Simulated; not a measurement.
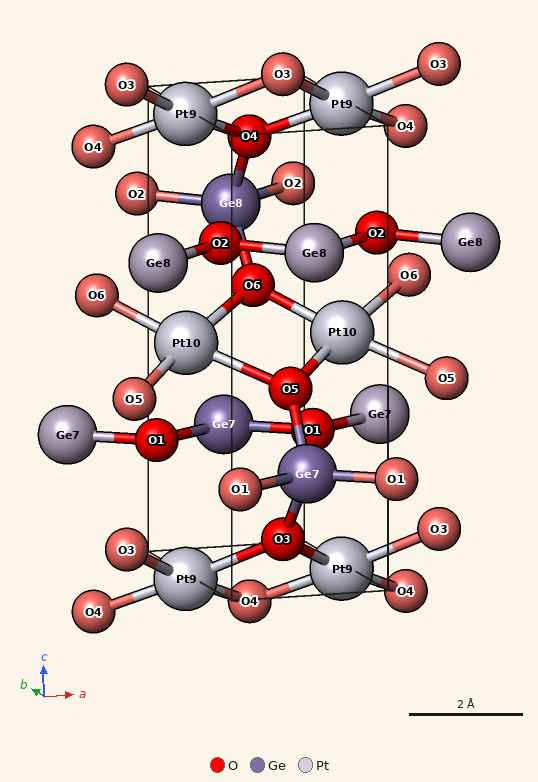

The input geometry (ball-and-stick view of the cell of the calculation, set on other vectors, seen slightly off an axis; neighbours outside the cell are drawn fainter; atoms are numbered from 1 in the order of the input).

## Run report: GePtO$_{3}$, single-point calculation

- system: GePtO$_{3}$ (P1, 10 atoms in the cell)
- method: DFT, LDA, plane waves, PAW, spin-polarised

The structure is a generated one, with these elements put on the sites of a known structure type; it need not be a known phase. Figures and captions count atoms from 1; the log counts them from 0 in places.

## Input file
```yaml
crystal:
  lattice:
    - [4.80085854, 0.00366829, 0.00086855]
    - [0.00645912, 8.42475435, 0.0137452]
    - [0.00053083, 0.00477254, 2.92077442]
  atoms:
    - { symbol: O, position: [0.848304, 0.256125, 0.972668] }
    - { symbol: O, position: [0.119739, 0.756965, 0.993454] }
    - { symbol: O, position: [0.274356, 0.09267, 0.474629] }
    - { symbol: O, position: [0.709376, 0.912659, 0.493851] }
    - { symbol: O, position: [0.292946, 0.413481, 0.533091] }
    - { symbol: O, position: [0.71967, 0.590989, 0.5215] }
    - { symbol: Ge, position: [0.070252, 0.254178, 0.520949] }
    - { symbol: Ge, position: [0.916621, 0.746734, 0.484032] }
    - { symbol: Pt, position: [0.498092, 0.994786, 0.969736] }
    - { symbol: Pt, position: [0.520921, 0.499808, 0.98641] }
kpoints:
  mp_grid: { grid: [4, 2, 6], shift: [0.5, 0.5, 0.0] }
magnetization:
  spin_polarized: true
scf:
  occupations: { method: tetrahedron_uncorrected }
hamiltonian:
  pseudopotentials: { kind: paw }
  xc: lda
basis:
  ecutwfc: 420
output:
  forces: true
  stress: true
  eigenvalues: true
```

Launched with:
```bash
dft run input.yaml --threads 1 --pin off --max-ram 2560MiB --backend cpu --events-out ev --progress --plain --runs-dir out
```

## What the program printed
```
band count auto-derived: 62 (N_el = 100.0; filled up to band 50; 60 by the electrons, moments and atoms)
Engine: dft, aarch64-unknown-linux-gnu
Pseudopotentials: kind: paw
Pseudopotential: O, paw, valence charge 6, recommended cutoff 420 eV (normal), O.paw
Pseudopotential: Ge, paw, valence charge 14, recommended cutoff 420 eV (normal), Ge.paw
Pseudopotential: Pt, paw, valence charge 18, recommended cutoff 420 eV (normal), Pt.paw
Functional definition: SPW92
  exchange = slater_x
  correlation = pw_c
Crystal: 10 atoms, lattice volume = 118.133 Å³
Basis set: ecut = 420 eV, 2285 PW (Γ)
Bands: 62, of which v1, the nominal top of the filled ones, is band 50 counted from 1 (49 counted from 0)
Symmetry: 1 space group operations
Space group: P1 (ITA 1), of the structure as read, at distance tolerance 4.9e-5 Å
k-points: 24 of 48 (time reversal used)
Non-local potential: O, projectors of the file, l = 0: 2, l = 1: 2, l = 2: 1
Non-local potential: Ge, projectors of the file, l = 0: 2, l = 1: 2, l = 2: 3, l = 3: 1
Non-local potential: Pt, projectors of the file, l = 0: 3, l = 1: 2, l = 2: 2, l = 3: 1
PAW form: soft (Blöchl's): semilocal exchange-correlation on the pseudo side does not see the compensation charge
PAW frozen core: O, regenerated for the run's functional, and the local potential with it (the file was generated under x = pbe(κ = 0.804, μ = 0.2195149727645171), c = pbe(β = 0.06672455060314922))
PAW frozen core: Ge, regenerated for the run's functional, and the local potential with it (the file was generated under x = pbe(κ = 0.804, μ = 0.2195149727645171), c = pbe(β = 0.06672455060314922))
PAW frozen core: Pt, regenerated for the run's functional, and the local potential with it (the file was generated under x = pbe(κ = 0.804, μ = 0.2195149727645171), c = pbe(β = 0.06672455060314922))
PAW one-centre angular grid: O, 110 points (default); XC on 64 Gauss nodes
PAW one-centre angular grid: Ge, 590 points (default); XC on 64 Gauss nodes
PAW one-centre angular grid: Pt, 590 points (default); XC on 64 Gauss nodes
Initial density: superposition of atomic densities (chi_scale 0.1, normalization cell, long waves kept (reshape's long-wave potential 0.06 eV rms))
Initial wavefunctions: pseudopotential atomic-orbital guess
Functional: x = slater, c = lda
SCF iter   1: F=—  HF=-36246.601682 eV  |F-HF|=—  |Δ(HF+E_count)|=         —  Δρ=5.12e-2 (↑5.12e-2 ↓5.12e-2)  dr2=5.12e0  dr2_m=0.00e0  M=0.000 μB ∫|m|=0.000 μB  β_m=0.30  ethr=3.10e-3  ⟨swp⟩=6.0  Hψ=5254  notcnv=0  defer=9
preconditioner: auto → Resta (q_TF=auto, 2.654 Å⁻¹)  ε∞=3.9  [insulator: Δε(μ)=1.435 eV  Ē_g=18.376 eV  n_scr=44 (ndim 8)  ℏωp=31.3 eV  f_vac=0.018  ε∞_Penn≈3.9]
spin=Collinear: Resta preconditioning applied to the charge; magnetization (m = ρ↑ − ρ↓) channel mixes plain (no charge-response kernel on spin).
SCF iter   2: F=—  HF=-36245.600914 eV  |F-HF|=—  |Δ(HF+E_count)|=    1.00e0  Δρ=3.48e-2 (↑3.48e-2 ↓3.48e-2)  dr2=2.26e0  dr2_m=0.00e0  M=0.000 μB ∫|m|=0.000 μB  β_m=0.57  ethr=3.10e-3  ⟨swp⟩=2.0  Hψ=1865  notcnv=0  defer=151
SCF iter   3: F=—  HF=-36240.464453 eV  |F-HF|=—  |Δ(HF+E_count)|=    5.14e0  Δρ=4.81e-2 (↑4.28e-2 ↓4.81e-2)  dr2=2.01e0  dr2_m=1.71e0  M=4.000 μB ∫|m|=4.012 μB  ethr=2.26e-3  ⟨swp⟩=3.0  Hψ=2674  notcnv=0  defer=151
Mixer restart at iter 3: flushing history
SCF iter   4: F=—  HF=-36244.253827 eV  |F-HF|=—  |Δ(HF+E_count)|=         —  Δρ=3.94e-2 (↑3.94e-2 ↓3.70e-2)  dr2=1.10e-1  dr2_m=1.54e0  M=0.000 μB ∫|m|=0.294 μB  β_m=0.57  ethr=2.01e-3  ⟨swp⟩=3.0  Hψ=4606  notcnv=0  defer=149
SCF iter   5: F=—  HF=-36244.693642 eV  |F-HF|=—  |Δ(HF+E_count)|=   4.40e-1  Δρ=1.77e-2 (↑1.77e-2 ↓1.69e-2)  dr2=2.73e-2  dr2_m=3.15e-1  M=0.000 μB ∫|m|=0.152 μB  β_m=0.79  ethr=1.10e-4  ⟨swp⟩=2.0  Hψ=4667  notcnv=0  defer=250
SCF iter   6: F=—  HF=-36244.813772 eV  |F-HF|=—  |Δ(HF+E_count)|=   1.20e-1  Δρ=3.07e-3 (↑3.07e-3 ↓3.06e-3)  dr2=3.62e-2  dr2_m=4.17e-4  M=0.000 μB ∫|m|=0.017 μB  β_m=0.63  ethr=2.73e-5  ⟨swp⟩=2.7  Hψ=5616  notcnv=0  defer=250
Mixer restart at iter 6: flushing history
SCF iter   7: F=—  HF=-36244.804965 eV  |F-HF|=—  |Δ(HF+E_count)|=         —  Δρ=3.49e-4 (↑3.49e-4 ↓3.49e-4)  dr2=5.79e-4  dr2_m=0.00e0  M=0.000 μB ∫|m|=0.000 μB  β_m=0.63  ethr=2.73e-5  ⟨swp⟩=6.6  Hψ=3826  notcnv=0  defer=78
SCF iter   8: F=—  HF=-36244.805011 eV  |F-HF|=—  |Δ(HF+E_count)|=   4.61e-5  Δρ=2.00e-4 (↑2.00e-4 ↓2.00e-4)  dr2=1.94e-4  dr2_m=0.00e0  M=0.000 μB ∫|m|=0.000 μB  β_m=0.82  ethr=5.79e-7  ⟨swp⟩=2.2  Hψ=2618  notcnv=0  defer=151
SCF iter   9: F=—  HF=-36244.805069 eV  |F-HF|=—  |Δ(HF+E_count)|=   5.76e-5  Δρ=1.83e-4 (↑1.83e-4 ↓1.83e-4)  dr2=1.34e-4  dr2_m=0.00e0  M=0.000 μB ∫|m|=0.000 μB  β_m=0.70  ethr=1.94e-7  ⟨swp⟩=2.4  Hψ=2501  notcnv=0  defer=151
SCF iter  10: F=—  HF=-36244.805046 eV  |F-HF|=—  |Δ(HF+E_count)|=   2.27e-5  Δρ=1.40e-5 (↑1.40e-5 ↓1.40e-5)  dr2=7.07e-7  dr2_m=0.00e0  M=0.000 μB ∫|m|=0.000 μB  β_m=0.69  ethr=1.34e-7  ⟨swp⟩=2.3  Hψ=2163  notcnv=0  defer=151
SCF iter  11: F=—  HF=-36244.805039 eV  |F-HF|=—  |Δ(HF+E_count)|=   6.61e-6  Δρ=6.70e-6 (↑6.70e-6 ↓6.70e-6)  dr2=1.75e-7  dr2_m=0.00e0  M=0.000 μB ∫|m|=0.000 μB  β_m=0.77  ethr=7.07e-10  ⟨swp⟩=2.2  Hψ=2491  notcnv=0  defer=151
SCF iter  12: F=-36244.805040 eV  HF=-36244.805040 eV  |F-HF|=1.79e-8  |Δ(HF+E_count)|=   7.31e-8  Δρ=2.89e-6 (↑2.89e-6 ↓2.89e-6)  dr2=3.21e-8  dr2_m=0.00e0  M=0.000 μB ∫|m|=0.000 μB  ethr=1.00e-10  ⟨swp⟩=5.1  Hψ=4628  notcnv=0
SCF 1 converged in 12 iterations: F = -36244.805040 eV  dr2 = 3.21e-8
  greatest PAW one-centre occupation: 1.000 electrons in one spin orbital (limit 2), on the Pt atom at site 9 (counted from 0), in its partial waves of l = 0
```

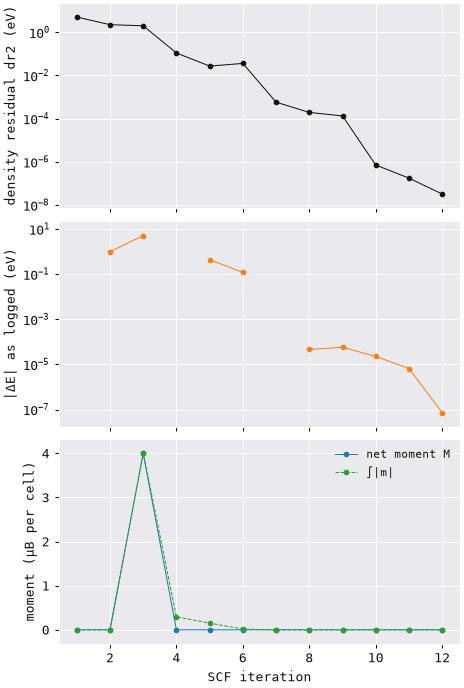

Convergence of the self-consistent field: density residual dr2, size of the energy change and magnetic moment against the SCF iteration. The residual falls almost steadily, with no more than small rises. The net moment starts and ends at 0.0 μB per cell, with excursions between 0.0 and 4.0 on the way, and ∫|m| falls to zero.

```
SCF converged after 12 iterations
Magnetization: 0.0000 μB (50.0000 up, 50.0000 down)
Absolute magnetization: 0.0000 μB (∫|ρ↑−ρ↓|)
Spin contamination: 0.0000 ħ² per cell (⟨S²⟩ above its minimum at these occupations)
Per-site moments (μB) at R_I (Å): [(0.0, 0.6994827548357556), (0.0, 0.7156463226274363), (0.0, 0.6935518691773689), (0.0, 0.7073871177454611), (0.0, 0.7085185618981609), (0.0, 0.6690190515018275), (0.0, 0.6935518691773689), (0.0, 0.6690190515018275), (0.0, 0.7653739712525325), (0.0, 0.7537482485725543)]
Free energy (F): -36244.805040 eV
Harris-Foulkes:  -36244.805040 eV  (|F-HF|=1.79e-8)
Internal energy: -36244.805040 eV  (E = F + TS)
E sigma→0 (E₀):  -36244.805040 eV
Fermi energy:    11.961389 eV
--- Per-component energies (eV) ---
  E_band       = -877.238261
  E_kinetic    = 2568.933713
  E_local      = -11417.043387  (includes V_loc(G=0)·N_el)
  E_nonlocal   = 1581.588445
  E_hartree    = 4577.086567
  E_xc         = -1105.000903
  E_vxc        = -1294.133428  (∫ρ·V_xc dr)
  E_paw        = -23138.763686  (= ΣΔE_a)
  E_vpaw       = -1470.776372  (= ΣTr[D̂ρ^β])
  E_aug_tail   = 0.016342  (compensation charges beyond the density's cutoff)
  E_ewald      = -9316.948051
  E_core_change = 5.325920  (= ΣΔE_core)
  E_smearing   = -0.000000  (= −TS)
  E_closure    = 0.000000  (closes the sum)
  Σ components = -36244.805040   (vs F -36244.805040, Δ=0.00e0)
--- Forces (eV/Å), atoms counted from 1 ---
  atom   1  O      1.31779916    -0.10868291     2.75098218
  atom   2  O     -0.77058136    -0.25757972    -0.40427703
  atom   3  O      0.57273807    -1.90672237    -0.44690836
  atom   4  O      1.19554379     0.14221834    -1.99392772
  atom   5  O     -0.71209764     0.50275903    -3.12902927
  atom   6  O     -0.03890183    -2.35358625    -3.01556678
  atom   7  Ge    -1.85883189     0.36756013    -2.38750426
  atom   8  Ge     3.63667588     2.77459818     0.48511173
  atom   9  Pt    -1.53622613     1.42089574     2.18568344
  atom  10  Pt    -1.80613614    -0.58145656     5.95544229
  max |Σ_I F_I| component: 1.81e-5 eV/Å
--- Stress (GPa, compression-positive) ---
       17.915971       3.573316      -6.906698
        3.573316      25.514813       0.971840
       -6.906698       0.971840      26.429671
  P = ⅓ Tr σ = 23.2868 GPa (232.868 kbar)
--- Band table (eV; the first three rows and the last of 48) ---
  k-point 0 ↑: bands = ["-86.5272", "-86.3355", "-41.1922", "-41.1442", "-40.9889", "-40.8941", "-39.8650", "-39.6800", "-14.8520", "-14.6923", "-14.6450", "-14.5715", "-14.3996", "-14.3507", "-14.2825", "-14.2445", "-14.2210", "-14.2010", "-10.6312", "-9.8735", "-8.9272", "-8.2421", "-7.8414", "-7.6485", "0.2315", "1.2509", "2.5043", "3.3366", "3.5386", "4.3288", "4.9863", "5.4270", "5.5479", "5.8606", "6.1373", "6.3574", "6.6471", "6.9416", "7.2004", "7.3690", "7.5394", "7.7805", "9.1348", "9.4254", "10.3176", "10.4832", "10.7837", "11.1511", "11.4999", "11.8281", "12.8669", "13.7001", "14.4072", "14.7558", "15.8573", "16.4113", "17.1595", "18.5571", "19.0373", "19.6139", "20.5025", "21.1901"]
  k-point 1 ↑: bands = ["-86.5256", "-86.3339", "-41.2395", "-41.1379", "-41.0287", "-40.8947", "-39.8614", "-39.6764", "-14.8300", "-14.6727", "-14.6204", "-14.5672", "-14.4349", "-14.3773", "-14.2763", "-14.2576", "-14.2288", "-14.2007", "-10.3655", "-9.6442", "-8.7563", "-8.1202", "-7.8654", "-7.6831", "0.5454", "1.3236", "2.3664", "2.9962", "3.7582", "4.4039", "4.8461", "5.0280", "5.3297", "5.6102", "5.7706", "6.1260", "6.1752", "6.4987", "6.8199", "7.1685", "7.3575", "7.5913", "9.7777", "10.0315", "10.5202", "10.7615", "10.8100", "11.1378", "11.2784", "11.4865", "13.2877", "13.7240", "14.5291", "15.3213", "16.8597", "17.2656", "17.6889", "18.4208", "19.0153", "19.6216", "20.4144", "20.7485"]
  k-point 2 ↑: bands = ["-86.5224", "-86.3308", "-41.3349", "-41.1237", "-41.1173", "-40.8861", "-39.8541", "-39.6692", "-14.7958", "-14.6492", "-14.5957", "-14.5626", "-14.4829", "-14.4027", "-14.2883", "-14.2562", "-14.2506", "-14.1912", "-9.7921", "-9.1089", "-8.5352", "-7.9472", "-7.8523", "-7.6014", "0.5634", "1.0662", "2.7349", "3.0701", "3.3509", "3.5556", "3.8248", "4.0280", "5.1578", "5.4902", "5.7755", "6.0973", "6.2633", "6.4493", "6.5874", "6.9487", "7.5091", "7.6379", "10.0681", "10.3852", "10.4218", "10.5867", "10.8680", "10.9175", "11.4134", "11.5406", "13.4101", "14.0173", "15.7197", "16.5556", "17.0188", "17.6870", "17.8867", "18.7759", "19.1430", "19.5256", "20.3524", "20.5609"]
  k-point 23 ↓: bands = ["-86.5256", "-86.3339", "-41.2395", "-41.1379", "-41.0287", "-40.8947", "-39.8614", "-39.6764", "-14.8307", "-14.6734", "-14.6211", "-14.5679", "-14.4349", "-14.3770", "-14.2759", "-14.2576", "-14.2287", "-14.2002", "-10.2950", "-9.5809", "-8.7696", "-8.1943", "-7.9324", "-7.7104", "0.5318", "1.3034", "2.3498", "2.9322", "3.7868", "4.5169", "4.7062", "5.0874", "5.4438", "5.6939", "5.7954", "6.1597", "6.3342", "6.6140", "6.6876", "6.9017", "7.2438", "7.7617", "9.7790", "9.9862", "10.4482", "10.6293", "10.8873", "11.2518", "11.2928", "11.6455", "13.1876", "13.9737", "14.8890", "15.5292", "16.7042", "17.2914", "18.0811", "18.3641", "18.7643", "19.4011", "19.5764", "20.0807"]
```

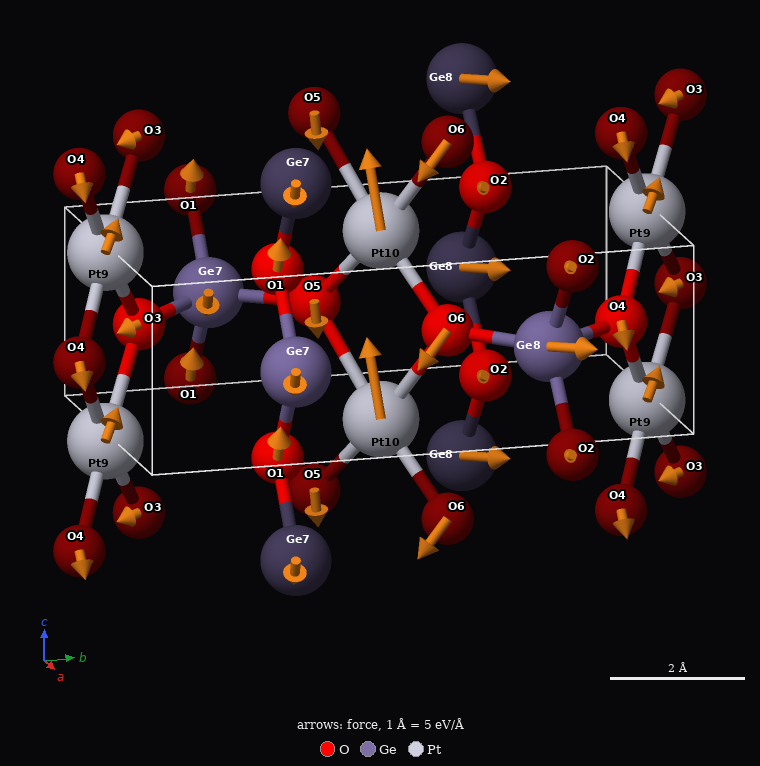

Forces on the atoms as orange arrows (ball-and-stick view of the cell of the calculation, seen slightly off an axis; neighbours outside the cell are drawn fainter; atoms are numbered from 1 in the order of the input). The largest act on Pt10 (6.25 eV/Å); Ge8 (4.60 eV/Å); O6 (3.83 eV/Å); O5 (3.25 eV/Å), among others. The geometry is not a stationary point of this energy.

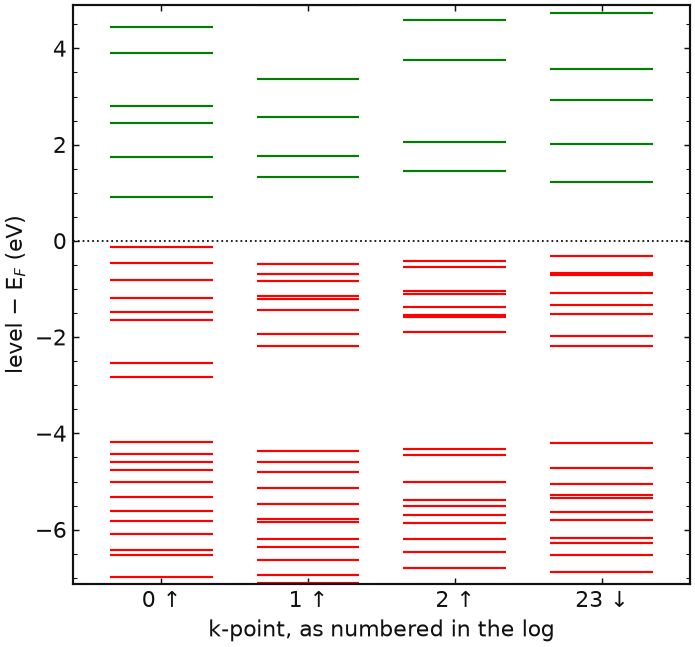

Kohn–Sham levels near the Fermi level (dotted) at the few k-points that the log prints; levels within 0.02 eV of each other stand side by side. Among these points the highest filled and lowest empty levels are 1.04 eV apart; the gap on the full mesh, 0.91 eV, has an edge at a point that isn't printed.

## Key numbers

| quantity | value |
| --- | --- |
| outcome | converged |
| space group (tolerance 0.01 Å) | P1 (1) |
| electrons treated | 100 |
| free energy | −36244.8050 eV |
| Fermi energy | 11.961 eV |
| gap on the k-point mesh | 0.91 eV |
| net moment of the cell | 0.00 μB |
| integrated absolute moment | 0.00 μB |
| pressure | 23.29 GPa |
| largest force (length of the vector) | 6.250 eV/Å |
| hardware | 1 thread of Arm Neoverse V2, 24 GiB of memory available, shared host |
| wall time | 30 s |
| peak memory | 0.51 GiB |

## Remarks

Settings chosen away from the usual ones: scf.occupations.method set to tetrahedron_uncorrected (from fermi_dirac); magnetization set to {"spin_polarized": true} (from {"spin_polarized": false}). The program warns: spin is on but no starting moments are given. Spin–orbit coupling is left out, which matters for Pt. The cell is under a pressure of 23 GPa at this level, so it is not at its equilibrium volume.
